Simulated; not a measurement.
**Simulated STM of Pd(111)-(√3×√3)R30°-Ag surface alloy**

Wanted: filled- and empty-state images of Pd(111)-(√3×√3)R30°-Ag surface alloy.

Method: plane-wave DFT, PBE, built-in PAW, in the first sound run; inputs show where later runs differ.

## (1) Set-up

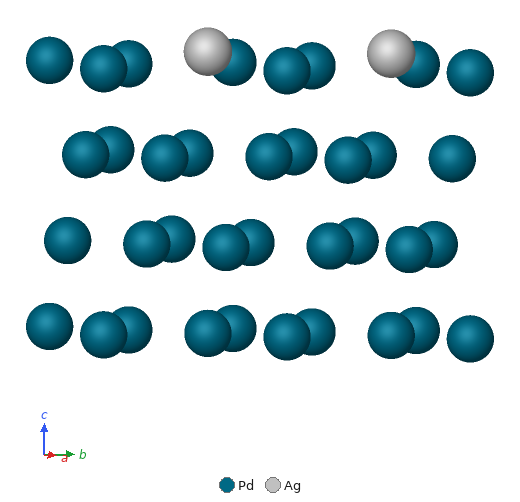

Start, viewed from the side, with the c axis up; palladium blue, silver light grey. 1×2×1 cells are drawn. Some periodic images of atoms are drawn too.

The cell holds 12 atoms: 11 Pd and 1 Ag. Its edges and angles: a = 4.764 Å, b = 4.764 Å, c = 24.134 Å, α = 90.0°, β = 90.0°, γ = 60.0°. Vacuum lies along c.

Structure file:

```cif
data_structure
_symmetry_space_group_name_H-M 'P 1'
_symmetry_Int_Tables_number 1
_cell_length_a 4.7643
_cell_length_b 4.7643
_cell_length_c 24.1337
_cell_angle_alpha 90.000
_cell_angle_beta 90.000
_cell_angle_gamma 60.000
_cell_volume 474.40
loop_
_atom_site_label
_atom_site_type_symbol
_atom_site_fract_x
_atom_site_fract_y
_atom_site_fract_z
_atom_site_occupancy
Pd1 Pd 0.00000 0.00000 0.35220 1
Pd2 Pd 0.33333 0.33333 0.35220 1
Pd3 Pd 0.66667 0.66667 0.35220 1
Pd4 Pd 0.00000 0.66667 0.44527 1
Pd5 Pd 0.33333 0.00000 0.44527 1
Pd6 Pd 0.66667 0.33333 0.44527 1
Pd7 Pd 0.00000 0.33333 0.53833 1
Pd8 Pd 0.33333 0.66667 0.53833 1
Pd9 Pd 0.66667 0.00000 0.53833 1
Pd10 Pd 0.00000 0.00000 0.63139 1
Pd11 Pd 0.33333 0.33333 0.63139 1
Ag12 Ag 0.66667 0.66667 0.64780 1
```

## (2) Relaxation

The structure is relaxed first, because levels and dipoles at a surface follow the positions of the outer atoms.

File input.yaml:

```yaml
crystal:
  lattice:
    - [4.7642575497, 0.0, 0.0]
    - [2.3821287749, 4.1259680682, 0.0]
    - [0.0, 0.0, 24.1336776414]
  atoms:
    - { symbol: Pd, position: [0.0, 0.0, 0.3522049199] }
    - { symbol: Pd, position: [0.33333333, 0.33333333, 0.3522049199] }
    - { symbol: Pd, position: [0.66666667, 0.66666667, 0.3522049199] }
    - { symbol: Pd, position: [0.0, 0.66666667, 0.4452654381] }
    - { symbol: Pd, position: [0.33333333, 0.0, 0.4452654381] }
    - { symbol: Pd, position: [0.66666667, 0.33333333, 0.4452654381] }
    - { symbol: Pd, position: [0.0, 0.33333333, 0.5383259563] }
    - { symbol: Pd, position: [0.33333333, 0.66666667, 0.5383259563] }
    - { symbol: Pd, position: [0.66666667, 0.0, 0.5383259563] }
    - { symbol: Pd, position: [0.0, 0.0, 0.6313864744] }
    - { symbol: Pd, position: [0.33333333, 0.33333333, 0.6313864744] }
    - { symbol: Ag, position: [0.66666667, 0.66666667, 0.6477950801] }
kpoints:
  mp_grid: { grid: [7, 7, 1] }
hamiltonian:
  xc: pbe
scf:
  occupations: { method: fermi_dirac, width: 0.1 }
  convergence: { dr2_threshold: 1.0e-08 }
efield:
  axis: 3
  dipole_correction: true
  ramp_position: 0.97
  ramp_width: 0.06
relax:
  f_tol: 0.015
  max_steps: 90
  constraints: [{ sites: [0, 1, 2, 3, 4, 5] }]
output:
  write_potential: true
  write_density: true
  volumetric_format: npy
```

Started as:

```
$ dft run input.yaml --threads 4 --pin off --max-ram 6144MiB --backend cpu --events-out ev --progress --plain --runs-dir out
```

Numbers of over 12 decimals in the logs are rounded to 6 here.

Log:

```text
Engine: dft, aarch64-unknown-linux-gnu
Pseudopotentials: kind: paw
Pseudopotential: Pd, paw, valence charge 18, recommended cutoff 420 eV (normal), Pd.paw
Pseudopotential: Ag, paw, valence charge 19, recommended cutoff 420 eV (normal), Ag.paw
Functional definition: PBE
  parameter kappa = 0.804
  parameter beta = 0.066725
  exchange = pbe_x(kappa = kappa, mu = beta*pi^2/3)
  correlation = pbe_c(beta = beta)
Crystal: 12 atoms, lattice volume = 474.400 Å³
Basis set: ecut = 420 eV, 9171 PW (Γ), exchange–correlation on 64×64×324 points (8 copies of the dense FFT grid, shifted against one another)
Bands: 131, of which v1, the nominal top of the filled ones, is band 109 counted from 1 (108 counted from 0)
Symmetry: 6 space group operations
Space group: P31m (ITA 157), of the structure as read, at distance tolerance 7.8e-5 Å
k-points: 8 of 49 (time reversal used)
Non-local potential: Pd, projectors of the file, l = 0: 2, l = 1: 2, l = 2: 2, l = 3: 1
Non-local potential: Ag, projectors of the file, l = 0: 3, l = 1: 2, l = 2: 2, l = 3: 1
PAW form: soft (Blöchl's): semilocal exchange-correlation on the pseudo side does not see the compensation charge
PAW one-centre angular grid: Pd, 590 points (default); XC on 64 Gauss nodes
PAW one-centre angular grid: Ag, 590 points (default); XC on 64 Gauss nodes
Initial density: superposition of atomic densities (neutral atoms: chi_scale 0, normalization atom), corrected by the library's trained network
Initial wavefunctions: pseudopotential atomic-orbital guess
Functional: x = pbe(κ = 0.804, μ = 0.219515), c = pbe(β = 0.066725)
SCF iter   1: F=—  HF=-84289.219205 eV  |F-HF|=—  |Δ(HF+E_count)|=         —  Δρ=8.76e-3  dr2=2.28e0  ethr=1.77e-3  p=0.015 e·Å  D=5.89e-3 V/Å  ΔV_dip=-0.14 eV  dr2_dipole=6.55e-2  V_vac-E_F(+/−)=4.80/4.94 eV  ⟨swp⟩=7.4  Hψ=4449  notcnv=0  defer=62
efield: sawtooth ramp at fractional position 0.9700 (set: `efield.ramp_position`, or a place that a band, a saddle search or an elastic batch's reference lends), width 0.0600; the density the first Hamiltonian is built on has a dipole p = 0.015 e·Å; the dipole correction subtracts the counter field D = 5.89e-3 V/Å, which shifts the + side's vacuum level by -0.14 eV against the − side's; the planar-averaged density in the ramp window peaks in size at 1.9e-5 e/Å³
preconditioner: auto → LDOS  [metal: Δε(μ)=0.054 eV  Ē_g=7.208 eV  σ=0.100 eV  W_gap=0.13  n_scr=108 (ndim 8)  ℏωp=18.8 eV  f_vac=0.576  D(μ)=21.72/eV (n_scr^D=190)  β→1.0]
SCF iter   2: F=—  HF=-84289.182092 eV  |F-HF|=—  |Δ(HF+E_count)|=   3.71e-2  Δρ=5.46e-3  dr2=1.99e-1  ethr=1.05e-3  p=0.026 e·Å  D=1.01e-2 V/Å  ΔV_dip=-0.24 eV  dr2_dipole=3.67e-4  V_vac-E_F(+/−)=4.99/5.23 eV  ⟨swp⟩=2.5  Hψ=1276  notcnv=0  defer=85
SCF iter   3: F=—  HF=-84289.168607 eV  |F-HF|=—  |Δ(HF+E_count)|=   1.35e-2  Δρ=1.99e-3  dr2=1.28e-1  ethr=9.16e-5  p=0.018 e·Å  D=7.00e-3 V/Å  ΔV_dip=-0.17 eV  dr2_dipole=1.46e-3  V_vac-E_F(+/−)=4.99/5.16 eV  ⟨swp⟩=2.0  Hψ=1525  notcnv=0  defer=85
SCF iter   4: F=—  HF=-84289.163967 eV  |F-HF|=—  |Δ(HF+E_count)|=   4.64e-3  Δρ=1.05e-3  dr2=1.71e-2  ethr=5.91e-5  p=0.022 e·Å  D=8.38e-3 V/Å  ΔV_dip=-0.20 eV  dr2_dipole=3.73e-3  V_vac-E_F(+/−)=5.02/5.22 eV  ⟨swp⟩=1.2  Hψ=972  notcnv=0  defer=85
SCF iter   5: F=—  HF=-84289.163927 eV  |F-HF|=—  |Δ(HF+E_count)|=   4.02e-5  Δρ=3.97e-4  dr2=2.67e-3  ethr=7.89e-6  p=0.022 e·Å  D=8.47e-3 V/Å  ΔV_dip=-0.20 eV  dr2_dipole=6.73e-4  V_vac-E_F(+/−)=5.01/5.22 eV  ⟨swp⟩=2.0  Hψ=1395  notcnv=0  defer=85
SCF iter   6: F=—  HF=-84289.163906 eV  |F-HF|=—  |Δ(HF+E_count)|=   2.05e-5  Δρ=1.79e-4  dr2=3.13e-4  ethr=1.23e-6  p=0.023 e·Å  D=8.69e-3 V/Å  ΔV_dip=-0.21 eV  dr2_dipole=2.31e-5  V_vac-E_F(+/−)=5.01/5.22 eV  ⟨swp⟩=2.0  Hψ=1298  notcnv=0  defer=85
SCF iter   7: F=—  HF=-84289.163922 eV  |F-HF|=—  |Δ(HF+E_count)|=   1.59e-5  Δρ=9.41e-5  dr2=1.20e-4  ethr=1.44e-7  p=0.023 e·Å  D=8.70e-3 V/Å  ΔV_dip=-0.21 eV  dr2_dipole=2.06e-8  V_vac-E_F(+/−)=5.01/5.22 eV  ⟨swp⟩=1.8  Hψ=1163  notcnv=0  defer=85
SCF iter   8: F=—  HF=-84289.163934 eV  |F-HF|=—  |Δ(HF+E_count)|=   1.15e-5  Δρ=4.60e-5  dr2=2.91e-5  ethr=5.55e-8  p=0.023 e·Å  D=8.71e-3 V/Å  ΔV_dip=-0.21 eV  dr2_dipole=3.22e-7  V_vac-E_F(+/−)=5.01/5.22 eV  ⟨swp⟩=1.2  Hψ=966  notcnv=0  defer=85
SCF iter   9: F=—  HF=-84289.163842 eV  |F-HF|=—  |Δ(HF+E_count)|=   9.18e-5  Δρ=1.13e-5  dr2=1.29e-6  ethr=1.34e-8  p=0.023 e·Å  D=8.69e-3 V/Å  ΔV_dip=-0.21 eV  dr2_dipole=1.24e-7  V_vac-E_F(+/−)=5.01/5.22 eV  ⟨swp⟩=1.9  Hψ=1241  notcnv=0  defer=85
SCF iter  10: F=—  HF=-84289.164633 eV  |F-HF|=—  |Δ(HF+E_count)|=   7.91e-4  Δρ=3.69e-6  dr2=1.40e-7  ethr=5.94e-10  p=0.023 e·Å  D=8.70e-3 V/Å  ΔV_dip=-0.21 eV  dr2_dipole=2.20e-8  V_vac-E_F(+/−)=5.01/5.22 eV  ⟨swp⟩=2.0  Hψ=1558  notcnv=0  defer=81
SCF iter  11: F=—  HF=-84289.164634 eV  |F-HF|=—  |Δ(HF+E_count)|=   2.71e-7  Δρ=1.10e-6  dr2=1.27e-8  ethr=6.44e-11  p=0.023 e·Å  D=8.70e-3 V/Å  ΔV_dip=-0.21 eV  dr2_dipole=1.95e-11  V_vac-E_F(+/−)=5.01/5.22 eV  ⟨swp⟩=2.4  Hψ=1535  notcnv=0  defer=81
SCF iter  12: F=-84289.164634 eV  HF=-84289.164634 eV  |F-HF|=1.82e-8  |Δ(HF+E_count)|=   3.38e-8  Δρ=3.80e-7  dr2=1.13e-9  ethr=4.61e-12  p=0.023 e·Å  D=8.70e-3 V/Å  ΔV_dip=-0.21 eV  dr2_dipole=1.41e-12  V_vac-E_F(+/−)=5.01/5.22 eV  ⟨swp⟩=8.9  Hψ=6377  notcnv=0
SCF 1 converged in 12 iterations: F = -84289.164634 eV  dr2 = 1.13e-9
  greatest PAW one-centre occupation: 1.000 electrons in one spin orbital (limit 2), on the Ag atom at site 11 (counted from 0), in its partial waves of l = 0
relax step   1: F+E_penalty+E_count = -84289.16463382 eV  Δ(F+E_penalty+E_count) = +0.000e0 eV  max|allowed force component| = 2.718e-1 eV/Å  Δτ_max = 0.0000 Å  (12 SCF iters, accepted)
Initial density: handed on by an earlier stage of this run
Initial wavefunctions: those handed on with the density
iter 1 solved again at ethr=9.09e-5 eV; its pass at ethr=3.10e-3 eV (dr2=1.97e-1 eV) is discarded
SCF iter   1: F=—  HF=-84289.264936 eV  |F-HF|=—  |Δ(HF+E_count)|=         —  Δρ=6.78e-3  dr2=1.91e-1  ethr=9.09e-5  p=0.023 e·Å  D=8.70e-3 V/Å  ΔV_dip=-0.21 eV  dr2_dipole=8.28e-4  V_vac-E_F(+/−)=5.03/5.24 eV  ⟨swp⟩=1.9  Hψ=4023  notcnv=0  defer=78
[...]
SCF iter   8: F=—  HF=-84289.220605 eV  |F-HF|=—  |Δ(HF+E_count)|=   1.44e-7  Δρ=3.28e-6  dr2=2.09e-7  ethr=4.11e-10  p=0.020 e·Å  D=7.51e-3 V/Å  ΔV_dip=-0.18 eV  dr2_dipole=3.89e-8  V_vac-E_F(+/−)=5.05/5.23 eV  ⟨swp⟩=2.0  Hψ=1376  notcnv=0  defer=82
SCF iter   9: F=—  HF=-84289.220605 eV  |F-HF|=—  |Δ(HF+E_count)|=   7.64e-8  Δρ=1.60e-6  dr2=3.23e-8  ethr=9.63e-11  p=0.020 e·Å  D=7.51e-3 V/Å  ΔV_dip=-0.18 eV  dr2_dipole=6.77e-9  V_vac-E_F(+/−)=5.05/5.23 eV  ⟨swp⟩=1.5  Hψ=1019  notcnv=0  defer=82
SCF iter  10: F=-84289.220605 eV  HF=-84289.220605 eV  |F-HF|=6.20e-9  |Δ(HF+E_count)|=   1.54e-8  Δρ=5.37e-7  dr2=2.70e-9  ethr=4.61e-12  p=0.020 e·Å  D=7.51e-3 V/Å  ΔV_dip=-0.18 eV  dr2_dipole=2.60e-10  V_vac-E_F(+/−)=5.05/5.23 eV  ⟨swp⟩=8.8  Hψ=6315  notcnv=0
SCF 3 converged in 10 iterations: F = -84289.220605 eV  dr2 = 2.70e-9
relax step   3: F+E_penalty+E_count = -84289.22060502 eV  Δ(F+E_penalty+E_count) = -5.589e-3 eV  max|allowed force component| = 2.541e-2 eV/Å  Δτ_max = 0.0221 Å  (10 SCF iters, accepted)
SCF iter   1: F=—  HF=-84289.220327 eV  |F-HF|=—  |Δ(HF+E_count)|=         —  Δρ=3.39e-4  dr2=1.07e-3  ethr=4.77e-6  p=0.020 e·Å  D=7.51e-3 V/Å  ΔV_dip=-0.18 eV  dr2_dipole=2.01e-4  V_vac-E_F(+/−)=5.05/5.23 eV  ⟨swp⟩=2.6  Hψ=1858  notcnv=0  defer=82
efield: sawtooth ramp at fractional position 0.9700 (set: `efield.ramp_position`, or a place that a band, a saddle search or an elastic batch's reference lends), width 0.0600; the density the first Hamiltonian is built on has a dipole p = 0.020 e·Å; the dipole correction subtracts the counter field D = 7.51e-3 V/Å, which shifts the + side's vacuum level by -0.18 eV against the − side's; the planar-averaged density in the ramp window peaks in size at 1.7e-6 e/Å³
preconditioner: auto → LDOS  [metal: Δε(μ)=0.041 eV  Ē_g=7.281 eV  σ=0.100 eV  W_gap=0.10  n_scr=108 (ndim 8)  ℏωp=18.8 eV  f_vac=0.576  D(μ)=22.52/eV (n_scr^D=190)  β→1.0]
SCF iter   2: F=—  HF=-84289.220260 eV  |F-HF|=—  |Δ(HF+E_count)|=   6.71e-5  Δρ=2.28e-4  dr2=3.20e-4  ethr=4.95e-7  p=0.020 e·Å  D=7.48e-3 V/Å  ΔV_dip=-0.18 eV  dr2_dipole=8.77e-6  V_vac-E_F(+/−)=5.05/5.23 eV  ⟨swp⟩=2.0  Hψ=1999  notcnv=0  defer=82
SCF iter   3: F=—  HF=-84289.220183 eV  |F-HF|=—  |Δ(HF+E_count)|=   7.70e-5  Δρ=6.98e-5  dr2=7.97e-5  ethr=1.48e-7  p=0.019 e·Å  D=7.41e-3 V/Å  ΔV_dip=-0.18 eV  dr2_dipole=1.02e-5  V_vac-E_F(+/−)=5.05/5.23 eV  ⟨swp⟩=3.0  Hψ=1853  notcnv=0  defer=82
SCF iter   4: F=—  HF=-84289.220129 eV  |F-HF|=—  |Δ(HF+E_count)|=   5.46e-5  Δρ=3.06e-5  dr2=9.20e-6  ethr=3.67e-8  p=0.019 e·Å  D=7.43e-3 V/Å  ΔV_dip=-0.18 eV  dr2_dipole=1.71e-6  V_vac-E_F(+/−)=5.05/5.23 eV  ⟨swp⟩=2.0  Hψ=1463  notcnv=0  defer=82
SCF iter   5: F=—  HF=-84289.220902 eV  |F-HF|=—  |Δ(HF+E_count)|=   7.74e-4  Δρ=8.27e-6  dr2=8.36e-7  ethr=4.24e-9  p=0.019 e·Å  D=7.41e-3 V/Å  ΔV_dip=-0.18 eV  dr2_dipole=1.43e-7  V_vac-E_F(+/−)=5.05/5.23 eV  ⟨swp⟩=2.0  Hψ=1462  notcnv=0  defer=82
SCF iter   6: F=—  HF=-84289.220903 eV  |F-HF|=—  |Δ(HF+E_count)|=   4.94e-7  Δρ=3.56e-6  dr2=9.80e-8  ethr=3.85e-10  p=0.019 e·Å  D=7.41e-3 V/Å  ΔV_dip=-0.18 eV  dr2_dipole=7.96e-10  V_vac-E_F(+/−)=5.05/5.23 eV  ⟨swp⟩=2.0  Hψ=1431  notcnv=0  defer=82
SCF iter   7: F=—  HF=-84289.220903 eV  |F-HF|=—  |Δ(HF+E_count)|=   9.33e-8  Δρ=1.40e-6  dr2=3.11e-8  ethr=4.52e-11  p=0.019 e·Å  D=7.41e-3 V/Å  ΔV_dip=-0.18 eV  dr2_dipole=4.29e-10  V_vac-E_F(+/−)=5.05/5.23 eV  ⟨swp⟩=1.9  Hψ=1331  notcnv=0  defer=82
SCF iter   8: F=-84289.220903 eV  HF=-84289.220903 eV  |F-HF|=2.04e-9  |Δ(HF+E_count)|=   2.87e-8  Δρ=6.65e-7  dr2=8.21e-9  ethr=4.61e-12  p=0.019 e·Å  D=7.41e-3 V/Å  ΔV_dip=-0.18 eV  dr2_dipole=6.41e-11  V_vac-E_F(+/−)=5.05/5.23 eV  ⟨swp⟩=8.2  Hψ=6193  notcnv=0
SCF 4 converged in 8 iterations: F = -84289.220903 eV  dr2 = 8.21e-9
relax step   4: F+E_penalty+E_count = -84289.22090303 eV  Δ(F+E_penalty+E_count) = -2.980e-4 eV  max|allowed force component| = 5.684e-3 eV/Å  Δτ_max = 0.0103 Å  (8 SCF iters, accepted)
NSCF: frozen V_eff on 8 k-points
the band table was solved once a step of the walk had ended and its energy, with any forces and stress, was formed, with the checks that follow a solve (5528 applications of the Hamiltonian). They found nothing against the state; the energy, forces and stress were not computed again (output.eigenvalues in the input reference)
SCF converged after 8 iterations
Free energy (F): -84289.220903 eV
Harris-Foulkes:  -84289.220903 eV  (|F-HF|=2.04e-9)
Internal energy: -84288.498444 eV  (E = F + TS)
E sigma→0 (E₀):  -84288.859673 eV
Entropy (-TS):   -0.722459 eV (-60.205 meV/atom)
Fermi energy:    4.180024 eV
Dipole field:    D = 0.007419 V/Å  (p = 0.019450 e·Å, saw-weighted, corrected)
Work function:   Φ+ = 5.0526 eV   Φ− = 5.2316 eV
Levels:          The Fermi level and band energies are counted from a zero that moves with the ramp; work functions are not
--- Per-component energies (eV) ---
  E_band       = -5016.127227
  E_kinetic    = 6177.487728
  E_local      = -364154.380362  (includes V_loc(G=0)·N_el)
  E_nonlocal   = 2473.046560
  E_hartree    = 178541.765409
  E_xc         = -2035.400869
  E_vxc        = -2555.719569  (∫ρ·V_xc dr)
  E_paw        = -45157.769929  (= ΣΔE_a)
  E_vpaw       = -4040.324538  (= ΣTr[D̂ρ^β])
  E_aug_tail   = 0.002736  (compensation charges beyond the density's cutoff)
  E_efield     = 0.000072  (sawtooth field / dipole correction)
  E_vefield    = 0.203761  (∫n·V_field dr)
  E_ewald      = 139866.750210
  E_smearing   = -0.722459  (= −TS)
  E_closure    = 0.000000  (closes the sum)
  Σ components = -84289.220903   (vs F -84289.220903, Δ=0.00e0)
--- Forces (eV/Å), atoms counted from 1 ---
  atom   1  Pd    -0.00000000    -0.00000000    -0.33671156
  atom   2  Pd    -0.00000000     0.00000000    -0.33671156
  atom   3  Pd    -0.00000000     0.00000000    -0.33133965
  atom   4  Pd     0.00412005    -0.00000000     0.33484668
  atom   5  Pd    -0.00206003     0.00356807     0.33484668
  atom   6  Pd    -0.00206003    -0.00356807     0.33484668
  atom   7  Pd     0.00130686    -0.00226354     0.00146383
  atom   8  Pd    -0.00261371     0.00000000     0.00146383
  atom   9  Pd     0.00130686     0.00226354     0.00146383
  atom  10  Pd     0.00000000    -0.00000000     0.00075734
  atom  11  Pd    -0.00000000     0.00000000     0.00075734
  atom  12  Ag    -0.00000000     0.00000000    -0.00568362
  max |Σ_I F_I| component: 1.77e-7 eV/Å
--- Band table (eV; the first three rows and the last of 8) ---
  k-point 0: bands = [... 105 lower, 3.9107, 3.9197, 3.9468, 3.9468, 4.0626, 4.0626, 4.4198, 5.4371, ... 18 higher]
  k-point 1: bands = [... 105 lower, 3.9115, 3.9462, 3.9829, 4.0355, 4.1126, 4.2019, 5.0014, 6.1624, ... 18 higher]
  k-point 2: bands = [... 105 lower, 3.9615, 4.0159, 4.1024, 4.2270, 4.3042, 4.3317, 5.9403, 6.1646, ... 18 higher]
  k-point 7: bands = [... 105 lower, 3.8468, 3.8796, 4.0546, 4.0745, 4.1821, 4.2580, 4.2822, 4.6235, ... 18 higher]
--- Relaxed structure (4 steps of the walk, 4 accepted, 0 SCFs on fresh bases) ---
  F+E_penalty+E_count = -84289.22090303 eV   max|allowed force component| = 5.684e-3 eV/Å
  atoms:
    - { symbol: Pd, position: [0.0, 0.0, 0.352205] }
    - { symbol: Pd, position: [0.333333, 0.333333, 0.352205] }
    - { symbol: Pd, position: [0.666667, 0.666667, 0.352205] }
    - { symbol: Pd, position: [1.6666666935449825e-9, 0.666667, 0.445265] }
    - { symbol: Pd, position: [0.333333, 1.6666666750412651e-9, 0.445265] }
    - { symbol: Pd, position: [0.666667, 0.333333, 0.445265] }
    - { symbol: Pd, position: [-0.00220437, 0.335538, 0.540740] }
    - { symbol: Pd, position: [0.335538, 0.666667, 0.540740] }
    - { symbol: Pd, position: [0.666667, -0.00220437, 0.540740] }
    - { symbol: Pd, position: [0, 0, 0.635132] }
    - { symbol: Pd, position: [0.333333, 0.333333, 0.635132] }
    - { symbol: Ag, position: [0.666667, 0.666667, 0.643930] }
```

Wall time 48 s (4 threads of Arm Neoverse V2, shared host); peak memory 1.6 GiB.

Step by step:

| step | energy less that of the first step (eV) | largest force component (eV/Å) |
| --- | --- | --- |
| 1 | 0.0000 | 0.2718 |
| 2 | -0.0504 | 0.1471 |
| 3 | -0.0560 | 0.0254 |
| 4 | -0.0563 | 0.0057 |

Forces are held to the 6 operations that the run works with; a distortion that breaks them can't arise in this run.

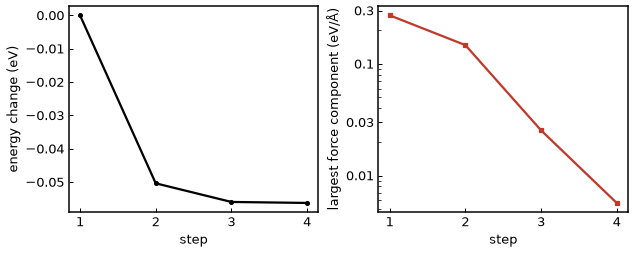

Energy and largest force along the relaxation.

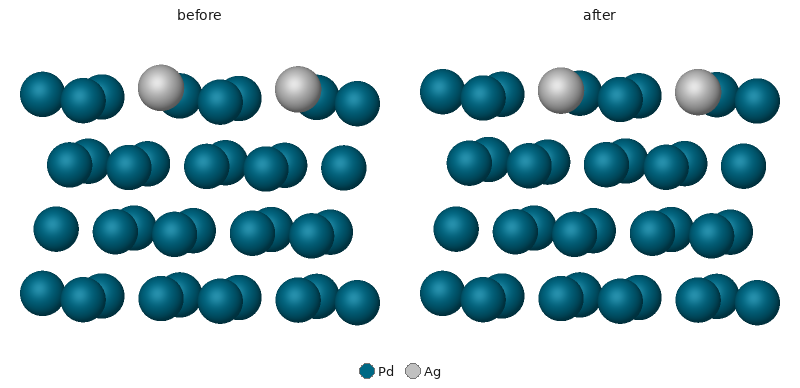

Before and after, at one scale.

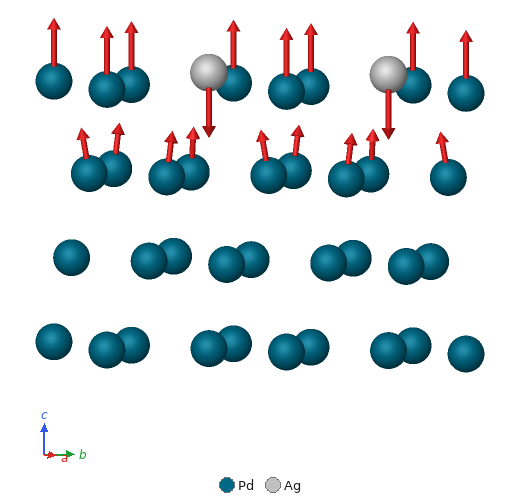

Displacements in the relaxation, exaggerated; the longest in the cell stands for 0.09 Å. 1×2×1 cells are drawn. Some periodic images of atoms are drawn too.

The atoms that moved most (Å):

| atom | dx | dy | dz | length |
| --- | --- | --- | --- | --- |
| Ag12 | 0.000 | 0.000 | -0.093 | 0.093 |
| Pd11 | 0.000 | 0.000 | 0.090 | 0.090 |
| Pd10 | 0.000 | 0.000 | 0.090 | 0.090 |
| Pd8 | 0.011 | 0.000 | 0.058 | 0.059 |
| Pd9 | -0.005 | -0.009 | 0.058 | 0.059 |
| Pd7 | -0.005 | 0.009 | 0.058 | 0.059 |

Numbers from this step:

| Property | Result |
| --- | --- |
| energy at zero smearing | -84288.8597 eV |
| work function, upper face | 5.053 eV |
| work function, lower face | 5.232 eV |
| dipole along the normal | 0.01945 e·Å |
| step between the vacuum levels | -0.1790 eV |

The relaxation took 4 steps and lowered the energy by 0.056 eV; the largest force on the free atoms ends at 0.0057 eV/Å.

The work function of the upper face is 5.05 eV.

(Part 1 of 3 ends here.)

[Logs are printed without paths, hosts, clocks, repeated set-up lines and the standing remarks that a program may print on its own settings, such as how far it seeks lower states.]

[Hosts, paths, dates, database ids (printed as entryN), source tags and the programs' standing remarks are cut or masked in the printed files.]
